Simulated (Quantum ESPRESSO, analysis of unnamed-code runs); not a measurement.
**SiC (P6_3mc):N_C-V_Si (Si site 1) basal, the line between charges 0/−1 (Quantum ESPRESSO)**

How strongly does a change of charge (0/−1) at N_C-V_Si (Si site 1) basal couple to the lattice of SiC (P6_3mc)? Model: a cell of 96 host atoms with 1 site emptied and 1 N put on a site of the host.

Program: Quantum ESPRESSO 7.5. Level of theory: Quantum ESPRESSO plane-wave DFT, PBE, GBRV 1.5 PBE potentials; two charge states of a defect supercell and the line between their minima. Results are calculated unless marked as measured.

## Step 1: Set-up

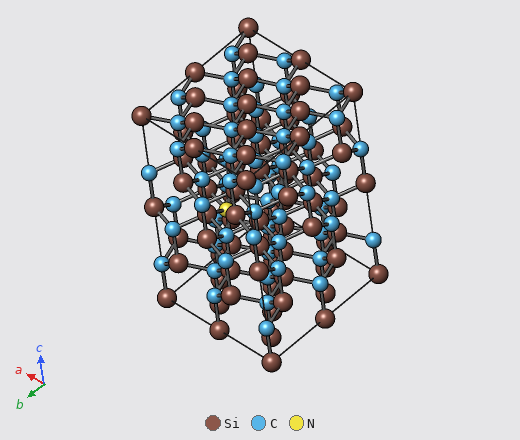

The cell as given, from a free direction (silicon brown, carbon blue, nitrogen yellow). Some periodic images of atoms are drawn too.

The cell holds 95 atoms: 47 Si, 47 C and 1 N. Its edges and angles: a = 10.714 Å, b = 10.714 Å, c = 10.126 Å, α = 90.0°, β = 90.0°, γ = 120.0°. It derives from SiC. Nearest the centre at fractional (0.500, 0.500, 0.500): N91 at 1.87 Å, C67 at 1.88 Å, C45 at 1.90 Å, C87 at 1.90 Å, Si9 at 3.07 Å, Si3 at 3.08 Å, Si74 at 3.08 Å, Si30 at 3.09 Å.

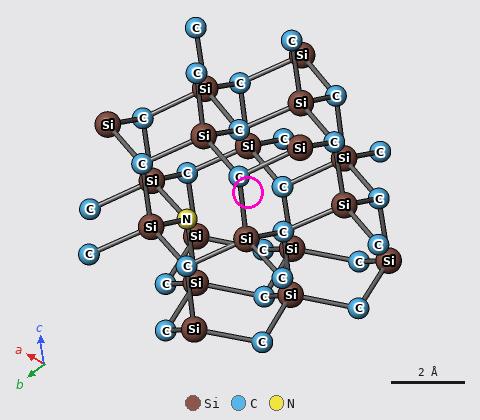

The atoms within 5 Å of the centre. A ring marks the centre wherever it is empty.

The host's cell was relaxed beforehand at this level; the supercell's shortest repeat is 10.1 Å, and it is sampled at the zone centre.

## Step 2: Relaxation at charge 0

Each charge is relaxed from slightly displaced atoms, without symmetry and at a held total moment; a net charge is offset by a uniform background.

Input file pw.in:

```
&CONTROL
  calculation = 'relax'
  prefix = 'pwscf'
  outdir = './tmp'
  pseudo_dir = './pseudo'
  tprnfor = .true.
  disk_io = 'low'
  nstep = 90
  forc_conv_thr = 0.00047
  etot_conv_thr = 0.0001
/
&SYSTEM
  ibrav = 0
  nat = 95
  ntyp = 3
  ecutwfc = 45
  ecutrho = 360
  nbnd = 199
  occupations = 'smearing'
  smearing = 'fd'
  degauss = 0.00073499
  nspin = 2
  starting_magnetization(1) = 0.125
  starting_magnetization(2) = 0.125
  starting_magnetization(3) = 0.1
  tot_magnetization = 1
  nosym = .true.
/
&ELECTRONS
  conv_thr = 1d-07
  electron_maxstep = 100
  mixing_beta = 0.3
/
&IONS
  ion_dynamics = 'bfgs'
/
ATOMIC_SPECIES
Si    28.0850 si_pbe_v1.uspp.F.UPF
C     12.0110 c_pbe_v1.2.uspp.F.UPF
N     14.0070 n_pbe_v1.2.uspp.F.UPF
CELL_PARAMETERS angstrom
   9.2789680292    5.3572145587    0.0000000000
  -9.2789680292    5.3572145587    0.0000000000
   0.0000000000    0.0000000000   10.1255594707
ATOMIC_POSITIONS crystal
Si     0.0004192325    0.0004172438    0.4994454690
Si     0.1653102889    0.3334166499    0.4983825519
Si     0.3352582224    0.1684943300    0.4991224221
[... 1 atom line left out ...]
Si     0.1654492330    0.1652788263    0.2498534864
[... 3 atom lines left out ...]
Si     0.3331983322    0.3329449331    0.7461683544
[... 5 atom lines left out ...]
C      0.3324497407    0.1677634491    0.1893112831
[... 1 atom line left out ...]
C      0.1689487249    0.3366523664    0.6884291495
C      0.3324682940    0.1677403487    0.6881542459
[... 1 atom line left out ...]
C      0.1692198939    0.1681412505    0.4369438604
[... 6 atom lines left out ...]
Si     0.3352640181    0.6690018071    0.4992175007
[... 2 atom lines left out ...]
Si     0.3346073528    0.5019910963    0.2508643051
[... 1 atom line left out ...]
Si     0.1675095196    0.4991420269    0.7507609037
[... 6 atom lines left out ...]
C      0.3318855963    0.6651618863    0.1876832481
[... 2 atom lines left out ...]
C      0.3301346466    0.6666974548    0.6878374489
[... 2 atom lines left out ...]
C      0.3312876384    0.4977426163    0.4397952747
[... 4 atom lines left out ...]
Si     0.6678943930    0.3348101513    0.4998713158
[... 1 atom line left out ...]
Si     0.4994810666    0.3328015353    0.2494525161
[... 2 atom lines left out ...]
Si     0.4991018625    0.1634935889    0.7495877771
[... 6 atom lines left out ...]
C      0.6662106550    0.3333653085    0.1873312416
[... 2 atom lines left out ...]
C      0.6672508370    0.3323551848    0.6881026847
[... 1 atom line left out ...]
C      0.5017526674    0.3358225352    0.4360980837
[... 5 atom lines left out ...]
Si     0.6665219370    0.8335859589    0.4985768092
Si     0.8318766931    0.6676566795    0.4984120878
Si     0.4993795517    0.8353696714    0.2498058641
Si     0.6656102610    0.6649530853    0.2489219720
Si     0.8312845453    0.4995662257    0.2501862972
Si     0.4998656238    0.6677980135    0.7503999956
Si     0.6663536843    0.4964132236    0.7512120195
Si     0.8332413607    0.8333860216    0.7477488536
[... 3 atom lines left out ...]
C      0.4938567091    0.4970393852    0.1865130099
[... 2 atom lines left out ...]
C      0.4999639513    0.4998863577    0.6873568243
C      0.6680912434    0.8334559243    0.6876194831
C      0.8332059469    0.6682251385    0.6862862948
C      0.4991046857    0.8306697546    0.4377409145
N      0.6648062401    0.6648181370    0.4404957143
C      0.8338647417    0.4981705762    0.4390880136
[... 2 atom lines left out ...]
C      0.8328660667    0.8333014804    0.9397027095
K_POINTS gamma
```

Started as:

```
$ OMP_NUM_THREADS=1 mpirun -n 4 pw.x -in pw.in > pw.out
```

What it wrote:

```text
[shortened: banners, details of potentials and solvers, and blank lines are left out]
     gamma-point specific algorithms are used
     one sub-group per band group will be used
     scalapack distributed-memory algorithm (size of sub-group:  2*  2 procs)
     bravais-lattice index     =            0
     lattice parameter (alat)  =      20.2473  a.u.
     unit-cell volume          =    6793.3555 (a.u.)^3
     number of atoms/cell      =           95
     number of atomic types    =            3
     number of electrons       =       381.00 (up: 191.00, down: 190.00)
     number of Kohn-Sham states=          199
     kinetic-energy cutoff     =      45.0000  Ry
     charge density cutoff     =     360.0000  Ry
     scf convergence threshold =      1.0E-07
     mixing beta               =       0.3000
     number of iterations used =            8  plain     mixing
     energy convergence thresh.=      1.0E-04
     force convergence thresh. =      4.7E-04
     Exchange-correlation= SLA  PW   PBE  PBE
                           (   1   4   3   4   0   0   0)
     nstep                     =           90
     crystal axes: (cart. coord. in units of alat)
               a(1) = (   0.866025   0.500000   0.000000 )
               a(2) = (  -0.866025   0.500000   0.000000 )
               a(3) = (   0.000000   0.000000   0.945040 )
     PseudoPot. # 1 for Si read from file:
     si_pbe_v1.uspp.F.UPF
     Pseudo is Ultrasoft + core correction, Zval =  4.0
[...]
PseudoPot. # 2 for C  read from file:
     c_pbe_v1.2.uspp.F.UPF
     Pseudo is Ultrasoft + core correction, Zval =  4.0
     PseudoPot. # 3 for N  read from file:
     n_pbe_v1.2.uspp.F.UPF
     Pseudo is Ultrasoft + core correction, Zval =  5.0
     atomic species   valence    mass     pseudopotential
     Si                4.00    28.08500     Si( 1.00)
     C                 4.00    12.01100     C ( 1.00)
     N                 5.00    14.00700     N ( 1.00)
     Starting magnetic structure
     atomic species   magnetization
     Si              0.125
     C               0.125
     N               0.100
     No symmetry found
     site n.     atom                  positions (alat units)
         1        Si     tau(   1) = (   0.0000017   0.0004182   0.4719957  )
         2        Si     tau(   2) = (  -0.1455844   0.2493635   0.4709912  )
         3        Si     tau(   3) = (   0.1444218   0.2518763   0.4716904  )
         4        Si     tau(   4) = (  -0.2895438   0.1673524   0.2366620  )
[...]
number of k points=     1  Fermi-Dirac smearing, width (Ry)=  0.0007
                       cart. coord. in units 2pi/alat
        k(    1) = (   0.0000000   0.0000000   0.0000000), wk =   1.0000000
     Dense  grid:   391780 G-vectors     FFT dimensions: ( 125, 125, 120)
     Smooth grid:   138611 G-vectors     FFT dimensions: (  90,  90,  81)
     Generating pointlists ...
     new r_m :   0.0706 (alat units)  1.4291 (a.u.) for type    1
     new r_m :   0.0706 (alat units)  1.4291 (a.u.) for type    2
     new r_m :   0.0720 (alat units)  1.4572 (a.u.) for type    3
     starting charge     380.9665, renormalised to     381.0000
     Self-consistent Calculation
     iteration #  1     ecut=    45.00 Ry     beta= 0.30
     total energy              =   -1010.54526607 Ry
     estimated scf accuracy    <      19.96993232 Ry
     total magnetization       =     1.00 Bohr mag/cell
     absolute magnetization    =     2.83 Bohr mag/cell
     iteration #  2     ecut=    45.00 Ry     beta= 0.30
     total energy              =   -1011.17963631 Ry
     estimated scf accuracy    <       3.27875010 Ry
     total magnetization       =     1.00 Bohr mag/cell
[...]
c_bands:  1 eigenvalues not converged
     c_bands:  1 eigenvalues not converged
[...]
[... 106 further cycles ...]
[...]
iteration #  7     ecut=    45.00 Ry     beta= 0.30
     total energy              =   -1012.30609829 Ry
     estimated scf accuracy    <          1.5E-09 Ry
     total magnetization       =     1.00 Bohr mag/cell
     absolute magnetization    =     2.75 Bohr mag/cell
     iteration #  8     ecut=    45.00 Ry     beta= 0.30
     Magnetic moment per site  (integrated on atomic sphere of radius R)
     atom   1 (R=0.069)  charge=  0.7715  magn=  0.0009
     atom   2 (R=0.069)  charge=  0.7770  magn= -0.0007
     atom   3 (R=0.069)  charge=  0.7770  magn= -0.0007
     atom   4 (R=0.069)  charge=  0.7680  magn= -0.0004
[...]
End of self-consistent calculation
 ------ SPIN UP ------------
          k = 0.0000 0.0000 0.0000 ( 17331 PWs)   bands (ev):
    -6.6565  -6.0166  -5.0541  -4.9994  -4.8599  -4.8581  -4.8502  -4.8377
    -4.6687  -4.3847  -3.7642  -3.7542  -3.7503  -3.7488  -3.7470  -3.7230
    -3.7122  -3.7069  -3.6758  -3.6267  -3.4103  -3.0654  -2.8747  -2.7772
    -2.7234  -2.4967  -2.3116  -2.3049  -2.1398  -2.0897  -2.0495  -1.9528
[...]
------ SPIN DOWN ----------
          k = 0.0000 0.0000 0.0000 ( 17331 PWs)   bands (ev):
    -6.6440  -6.0087  -5.0574  -4.9829  -4.8525  -4.8477  -4.8460  -4.7996
    -4.6652  -4.3976  -3.7540  -3.7501  -3.7483  -3.7468  -3.7318  -3.7091
    -3.7010  -3.6954  -3.6618  -3.6124  -3.3652  -3.0418  -2.8496  -2.7601
    -2.7575  -2.4756  -2.2670  -2.2602  -2.1345  -2.0802  -2.0392  -1.9411
[...]
the spin up/dw Fermi energies are     9.7491    9.4377 ev
!    total energy              =   -1012.30609829 Ry
     estimated scf accuracy    <          2.0E-10 Ry
     smearing contrib. (-TS)   =      -0.00000000 Ry
     internal energy E=F+TS    =   -1012.30609829 Ry
     The total energy is F=E-TS. E is the sum of the following terms:
     one-electron contribution =     233.67273764 Ry
     hartree contribution      =     122.65891226 Ry
     xc contribution           =    -385.93363961 Ry
     ewald contribution        =    -982.70410857 Ry
     total magnetization       =     1.00 Bohr mag/cell
     absolute magnetization    =     2.75 Bohr mag/cell
     convergence has been achieved in   8 iterations
     Forces acting on atoms (cartesian axes, Ry/au):
     atom    1 type  1   force =    -0.00003770   -0.00003490   -0.00008089
     atom    2 type  1   force =    -0.00038404    0.00009796    0.00005068
     atom    3 type  1   force =     0.00011563    0.00003443    0.00011914
     atom    4 type  1   force =     0.00005649    0.00019555    0.00013902
[...]
Total force =     0.002997     Total SCF correction =     0.000019
     Energy error            =      2.6E-05 Ry
     Gradient error          =      5.9E-04 Ry/Bohr
     number of scf cycles    =  12
     number of bfgs steps    =  11
     energy             old  =   -1012.3060726398 Ry
     energy             new  =   -1012.3060982893 Ry
     CASE: energy            _new < energy            _old
     new trust radius        =       0.0019268295 bohr
     new conv_thr            =       0.0000000010 Ry
ATOMIC_POSITIONS (crystal)
Si              -0.0002382654        0.0000998809        0.4999582781
Si               0.1651120631        0.3316765964        0.5013758760
Si               0.3313448474        0.1654716775        0.5013614084
Si               0.0000138115        0.3337765071        0.2497530552
[...]
Generating pointlists ...
     Self-consistent Calculation
     iteration #  1     ecut=    45.00 Ry     beta= 0.30
     total energy              =   -1012.30610911 Ry
     estimated scf accuracy    <       0.00000577 Ry
     total magnetization       =     1.00 Bohr mag/cell
     absolute magnetization    =     2.75 Bohr mag/cell
     iteration #  2     ecut=    45.00 Ry     beta= 0.30
     total energy              =   -1012.30610927 Ry
     estimated scf accuracy    <       0.00000135 Ry
     total magnetization       =     1.00 Bohr mag/cell
[...]
iteration #  6     ecut=    45.00 Ry     beta= 0.30
     total energy              =   -1012.30610943 Ry
     estimated scf accuracy    <          2.9E-09 Ry
     total magnetization       =     1.00 Bohr mag/cell
     absolute magnetization    =     2.75 Bohr mag/cell
     iteration #  7     ecut=    45.00 Ry     beta= 0.30
     Magnetic moment per site  (integrated on atomic sphere of radius R)
     atom   1 (R=0.069)  charge=  0.7714  magn=  0.0009
     atom   2 (R=0.069)  charge=  0.7770  magn= -0.0007
     atom   3 (R=0.069)  charge=  0.7770  magn= -0.0007
     atom   4 (R=0.069)  charge=  0.7680  magn= -0.0004
[...]
End of self-consistent calculation
 ------ SPIN UP ------------
          k = 0.0000 0.0000 0.0000 ( 17331 PWs)   bands (ev):
    -6.6570  -6.0166  -5.0541  -4.9993  -4.8596  -4.8582  -4.8500  -4.8383
    -4.6684  -4.3848  -3.7648  -3.7542  -3.7501  -3.7487  -3.7475  -3.7229
    -3.7124  -3.7068  -3.6763  -3.6266  -3.4098  -3.0654  -2.8749  -2.7775
    -2.7230  -2.4966  -2.3116  -2.3053  -2.1401  -2.0898  -2.0495  -1.9524
[...]
------ SPIN DOWN ----------
          k = 0.0000 0.0000 0.0000 ( 17331 PWs)   bands (ev):
    -6.6445  -6.0087  -5.0574  -4.9827  -4.8522  -4.8475  -4.8462  -4.8001
    -4.6649  -4.3977  -3.7541  -3.7503  -3.7479  -3.7472  -3.7323  -3.7090
    -3.7010  -3.6958  -3.6616  -3.6127  -3.3648  -3.0419  -2.8498  -2.7604
    -2.7571  -2.4757  -2.2669  -2.2605  -2.1347  -2.0804  -2.0391  -1.9407
[...]
the spin up/dw Fermi energies are     9.7488    9.4373 ev
!    total energy              =   -1012.30610943 Ry
     estimated scf accuracy    <          4.3E-10 Ry
     smearing contrib. (-TS)   =      -0.00000000 Ry
     internal energy E=F+TS    =   -1012.30610943 Ry
     The total energy is F=E-TS. E is the sum of the following terms:
     one-electron contribution =     233.67007196 Ry
     hartree contribution      =     122.66014657 Ry
     xc contribution           =    -385.93414712 Ry
     ewald contribution        =    -982.70218084 Ry
     total magnetization       =     1.00 Bohr mag/cell
     absolute magnetization    =     2.75 Bohr mag/cell
     convergence has been achieved in   7 iterations
     Forces acting on atoms (cartesian axes, Ry/au):
     atom    1 type  1   force =    -0.00008749   -0.00001416   -0.00001287
     atom    2 type  1   force =    -0.00015717    0.00004314    0.00003414
     atom    3 type  1   force =     0.00002276    0.00001696    0.00007566
     atom    4 type  1   force =     0.00006156    0.00016879   -0.00000045
[...]
Total force =     0.002084     Total SCF correction =     0.000021
     Energy error            =      1.1E-05 Ry
     Gradient error          =      3.8E-04 Ry/Bohr
     bfgs converged in  13 scf cycles and  12 bfgs steps
     (criteria: energy <  1.0E-04 Ry, force <  4.7E-04 Ry/Bohr)
     End of BFGS Geometry Optimization
     Final energy             =   -1012.3061094346 Ry
Begin final coordinates
ATOMIC_POSITIONS (crystal)
Si              -0.0002382654        0.0000998809        0.4999582781
Si               0.1651120631        0.3316765964        0.5013758760
Si               0.3313448474        0.1654716775        0.5013614084
Si               0.0000138115        0.3337765071        0.2497530552
[...]
End final coordinates
   JOB DONE.
```

Run time: 26 min. Hardware: 4 MPI ranks of Arm Neoverse V2, shared host; peak memory 3 GiB; 1.8 h of CPU time.

Relaxation path:

```
step  energy less that of the first step (eV)
   0                                   0.0000
   1                                  -1.0840
   2                                  -1.4431
   3                                  -1.5919
   4                                  -1.7050
   5                                  -1.7488
   6                                  -1.7704
   7                                  -1.7799
   8                                  -1.7835
   9                                  -1.7850
  10                                  -1.7858
  11                                  -1.7861
  12                                  -1.7863
```

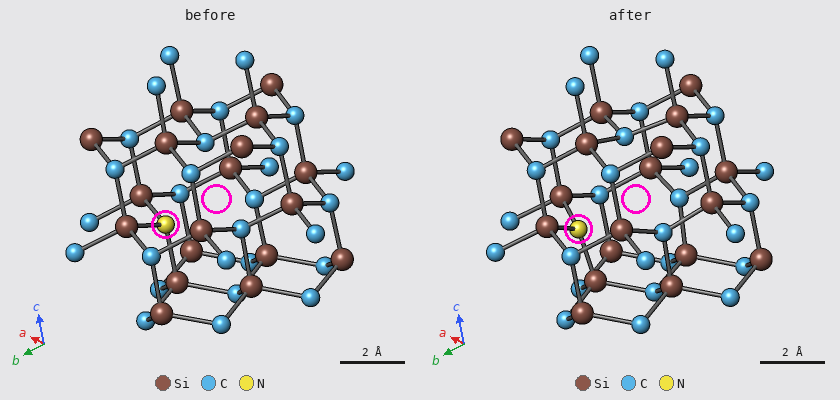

Before and after: the atoms that start within 5 Å of the centre. N91, which moves most, is ringed if it is among them. A ring with no atom in it marks the empty centre.

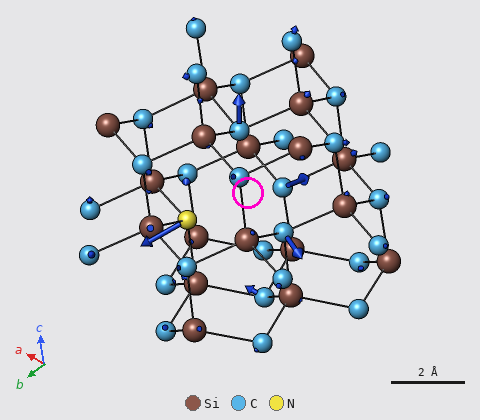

Displacements in the relaxation near the centre, exaggerated; the longest in the cell stands for 0.29 Å. A ring marks the centre wherever it is empty.

The atoms that moved most (Å):

```
atom      dx      dy      dz  length
 N91  -0.003   0.265  -0.120   0.291
 C67   0.182  -0.131  -0.039   0.228
 C45  -0.184  -0.086  -0.076   0.217
 C87  -0.005  -0.023   0.205   0.206
 C84   0.026   0.072   0.048   0.090
Si76  -0.010   0.044   0.047   0.065
 C92  -0.055   0.008  -0.018   0.058
 C24   0.008  -0.020   0.051   0.055
```

Levels next to the filling edge at the end (bands from 1, the run's own zero):

```
spin  band  energy (eV)  filled by count
  up   187        8.761              yes
  up   188        8.940              yes
  up   189        8.961              yes
  up   190        9.151              yes
  up   191        9.257              yes
  up   192       10.125               no
  up   193       11.402               no
  up   194       11.406               no
  up   195       11.521               no
  up   196       11.570               no
down   186        8.492              yes
down   187        8.733              yes
down   188        9.009              yes
down   189        9.038              yes
down   190        9.164              yes
down   191       10.013               no
down   192       10.493               no
down   193       11.405               no
down   194       11.407               no
down   195       11.517               no
```

From the first step to the last the energy fell by 1.786 eV, and the largest move was 0.29 Å (N91).

(Continued in part 2 of 2.)

[Logs are printed without paths, hosts, clocks, repeated set-up lines and the standing remarks that a program may print on its own settings, such as how far it seeks lower states.]

[Hosts, paths, dates, database ids (printed as entryN), source tags and the programs' standing remarks are cut or masked in the printed files.]
